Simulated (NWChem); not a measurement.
# One shape, several levels: C2BCl2 (SMILES [C]#CB(Cl)Cl)

Aim: a comparison of 4 runs (UHF/6-31G, UHF/def2-SVP, UB2PLYP/pcseg-1, UPBE0/def2-SVP) of C2BCl2. 

Program for the calculation: NWChem 7.3.0.

## (1) The system as given

The species is C2BCl2 (5 atoms), meant as a doublet with charge 0. SMILES: `[C]#CB(Cl)Cl`. The coordinates come from a GFN2-xTB relaxation.

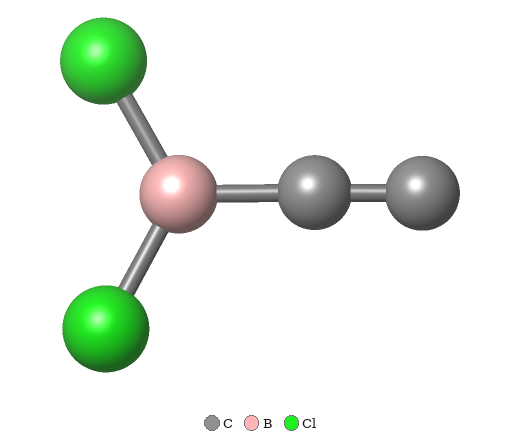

Viewed from a chosen angle; carbon grey, boron pink, chlorine green.

## (2) Energy and gradient at UHF/6-31G (run 1)

Input file calc.nw:

```
start calc
title "C2BCl2"
memory total 2200 mb
geometry noautosym nocenter noautoz
  C     1.022170   -1.430340    1.328810
  C     0.457370   -0.658170    0.598230
  B    -0.240250    0.336430   -0.311510
  Cl   -1.635060   -0.164590   -1.164990
  Cl    0.395780    1.916670   -0.450540
end
basis spherical bse
  * library 6-31G
end
scf
  doublet
  uhf
  thresh 1e-08
  maxiter 80
  print medium
end
task scf gradient
```

Started as:

```
$ nwchem calc.nw > calc.out
```

Output:

```text
[...]
  functions       =    53
[...]
  wavefunction    = UHF
[...]
         Total SCF energy =  -1019.242638328566
      One electron energy =  -1807.584076826679
      Two electron energy =    585.667942298966
 Nuclear repulsion energy =    202.673496199147
                       Sz =      0.5000
                 Sz(Sz+1) =      0.7500
                      S^2 =      1.2282
[...]
                         UHF ENERGY GRADIENTS
    atom               coordinates                        gradient
                 x          y          z           x          y          z
   1 C       1.931621  -2.702951   2.511087   -0.029595   0.041069  -0.038391
   2 C       0.864304  -1.243761   1.130491    0.029728  -0.041993   0.038647
   3 B      -0.454007   0.635761  -0.588669   -0.023470   0.034968  -0.030931
   4 Cl     -3.089815  -0.311030  -2.201512    0.037911   0.009948   0.024540
   5 Cl      0.747916   3.621981  -0.851397   -0.014574  -0.043992   0.006135
[...]
```

Run time: 17 s. Hardware: 1 thread of Intel Xeon 6975P-C (Granite Rapids), shared host; peak memory 0.096 GiB.

## (3) Energy and gradient at UHF/def2-SVP (run 2)

Input file c2bcl2.xyz:

```xyz
5
C2BCl2 gradient
C      1.022170    -1.430340     1.328810
C      0.457370    -0.658170     0.598230
B     -0.240250     0.336430    -0.311510
Cl    -1.635060    -0.164590    -1.164990
Cl     0.395780     1.916670    -0.450540
```

Input file run.py:

```python
from ase.io import read
from ase.calculators.nwchem import NWChem

atoms = read('c2bcl2.xyz')

calc = NWChem(
    label='c2bcl2',
    theory='scf',
    memory='2200 mb',
    basis='def2-SVP',
    basispar='spherical bse',
    scf={'nopen': '1', 'uhf': None, 'thresh': '1e-08', 'maxiter': '80'},
)
atoms.calc = calc

forces = atoms.get_forces()
e = atoms.get_potential_energy()
print(f"E = {e:.6f} eV")
print("forces (eV/A):")
for s, f in zip(atoms.symbols, forces):
    print(f"{s:2s} {f[0]:10.5f} {f[1]:10.5f} {f[2]:10.5f}")
```

Started as:

```
$ export ASE_NWCHEM_COMMAND="nwchem PREFIX.nwi > PREFIX.nwo"
$ python run.py
```

Output:

```text
E = -27728.365982 eV
forces (eV/A):
C     1.03317   -1.44774    1.34356
C    -0.72305    1.04757   -0.94514
B     0.40310   -0.65270    0.54045
Cl   -1.09195   -0.22970   -0.72711
Cl    0.37872    1.28257   -0.21176
```

The calculator wrote c2bcl2.nwi:

```
title "c2bcl2"

permanent_dir c2bcl2

scratch_dir c2bcl2

start c2bcl2

geometry units angstrom nocenter noautosym noautoz
  C  1.0221700000000000e+00 -1.4303399999999999e+00 1.3288100000000000e+00
  C  4.5737000000000000e-01 -6.5817000000000003e-01 5.9823000000000004e-01
  B  -2.4024999999999999e-01 3.3643000000000001e-01 -3.1151000000000001e-01
  Cl -1.6350600000000000e+00 -1.6458999999999999e-01 -1.1649900000000000e+00
  Cl 3.9578000000000002e-01 1.9166700000000001e+00 -4.5054000000000000e-01
end

memory 2200 mb

basis spherical bse noprint
   * library def2-SVP
end

scf
  nopen 1
  uhf
  thresh 1e-08
  maxiter 80
end

task scf gradient
```

c2bcl2.nwo, cut to the lines that bear on the results:

```text
[...]
      One electron energy =  -1807.641989341336
[... 1 line left out ...]
 Nuclear repulsion energy =    202.673496199146
[... 48 lines left out ...]
          Final beta eigenvalues
[... 235 lines left out ...]
                     UHF Final Beta Molecular Orbital Analysis
[...]
  wavefunction    =   UHF
                         UHF ENERGY GRADIENTS
    atom               coordinates                        gradient
                 x          y          z           x          y          z
   1 C       1.931621  -2.702951   2.511087   -0.020092   0.028154  -0.026128
   2 C       0.864304  -1.243761   1.130491    0.014061  -0.020372   0.018380
   3 B      -0.454007   0.635761  -0.588669   -0.007839   0.012693  -0.010510
   4 Cl     -3.089815  -0.311030  -2.201512    0.021235   0.004467   0.014140
   5 Cl      0.747916   3.621981  -0.851397   -0.007365  -0.024942   0.004118
[...]
```

Run time: 20 s. Hardware: 1 thread of Intel Xeon 6975P-C (Granite Rapids), shared host; peak memory 0.097 GiB.

Run 3 isn't shown in full; the table further down has it.

## (4) Energy and forces at UPBE0/def2-SVP (run 4)

Input file m1.nw:

```
start m1
title "C2BCl2"
memory total 2200 mb
charge 0
geometry units bohr noautosym nocenter noautoz
 C   1.93162135 -2.70295087  2.51108697
 C   0.86430404 -1.24376104  1.13049086
 B  -0.45400670  0.63576056 -0.58866859
 Cl -3.08981560 -0.31103002 -2.20151204
 Cl  0.74791581  3.62198137 -0.85139721
end
basis spherical bse
 * library def2-SVP
end
dft
 xc pbe0
 mult 2
 grid xfine
 convergence energy 1e-08
 maxiter 100
 mulliken
end
task dft gradient
```

Started as:

```
$ nwchem m1.nw > m1.out
```

Output:

```text
[...]
          Wavefunction type:  spin polarized.
          No. of atoms     :     5
          No. of electrons :    51
[...]
          Charge           :     0
          Spin multiplicity:     2
[...]
          AO basis - number of functions:    78
[...]
              XC Information
              --------------
                         PBE0 Method XC Functional
                     Hartree-Fock (Exact) Exchange  0.250
          PerdewBurkeErnzerhof Exchange Functional  0.750
            Perdew 1991 LDA Correlation Functional  1.000 local
           PerdewBurkeErnz. Correlation Functional  1.000 non-local
[...]
 d= 0,ls=0.0,diis     1  -1020.4788067278 -1.22D+03  9.50D-03  1.49D-01     2.0
[...]
 d= 0,ls=0.0,diis    16  -1020.5737182747 -4.90D-09  1.53D-07  3.77D-11    29.6
[...]
         Total DFT energy =    -1020.573718274685
      One electron energy =    -1808.142887054132
           Coulomb energy =      655.810943968403
    Exchange-Corr. energy =      -70.915256737352
 Nuclear repulsion energy =      202.673481548397
[...]
      Total Density - Mulliken Population Analysis
     ---------------------------------------------
    Atom       Charge   Shell Charges
 -----------   ------   -------------------------------------------------------
    1 C    6     6.02   1.99  0.94  0.38  1.84  0.85  0.02
    2 C    6     5.97   1.99  0.91  0.35  2.02  0.67  0.02
    3 B    5     5.00   1.99  0.88  0.04  1.60  0.34  0.14
    4 Cl  17    17.01   2.00  1.98  1.27  0.65  5.93  2.17  2.99  0.02
    5 Cl  17    17.01   2.00  1.98  1.27  0.65  5.93  2.17  2.99  0.02
[...]
      <S2> =      0.7922 (Exact =     0.7500)
[...]
  wavefunction    = open shell
                         DFT ENERGY GRADIENTS
    atom               coordinates                        gradient
                 x          y          z           x          y          z
   1 C       1.931621  -2.702951   2.511087   -0.017924   0.025010  -0.023270
   2 C       0.864304  -1.243761   1.130491    0.015485  -0.022068   0.020126
   3 B      -0.454007   0.635761  -0.588669   -0.007855   0.012347  -0.010426
   4 Cl     -3.089816  -0.311030  -2.201512    0.015733   0.003283   0.010479
   5 Cl      0.747916   3.621981  -0.851397   -0.005440  -0.018573   0.003091
[...]
```

It took 33 s on 1 thread of Intel Xeon 6975P-C (Granite Rapids), shared host; peak memory 0.13 GiB.

## (5) The series

| run | level | task | iteration cap | energy (Eh) | dipole moment (D) | HOMO energy (eV) | LUMO energy (eV) | wall time |
| --- | --- | --- | --- | --- | --- | --- | --- | --- |
| 1 | UHF/6-31G | gradient | 80 | -1019.242638 | 1.48 | -11.76 | 1.01 | 17 s |
| 2 | UHF/def2-SVP | gradient | 80 | -1018.998663 | 0.72 | -11.53 | 0.79 | 20 s |
| 3 | UB2PLYP/pcseg-1 | energy | 100 | -1020.896779 | 0.74 | -9.76 | -3.50 | 40 s |
| 4 | UPBE0/def2-SVP | gradient | 100 | -1020.573718 | 0.31 | -8.52 | -4.95 | 33 s |

## (6) Summary of results

| quantity | value |
| --- | --- |
| run 4: total energy | -1020.57372 Eh |
| run 4: dipole moment | 0.31 D |
| run 4: HOMO energy (highest over α and β) | -8.52 eV |
| run 4: LUMO energy (lowest over α and β) | -4.95 eV |
| run 4: ⟨S²⟩ | 0.792 |
| run 4: largest force on an atom | 1.984 eV/Å |

What this shows: The dipole moment (its size) runs from 0.31 D (UPBE0/def2-SVP) to 1.48 D (UHF/6-31G). The two ends differ in method and basis. Totals of different functionals can't be ranked against each other. Spin contamination of the reference: run 1 ⟨S²⟩ = 1.23, run 2 ⟨S²⟩ = 1.16. All runs together took 1.8 min, the longest 40 s.
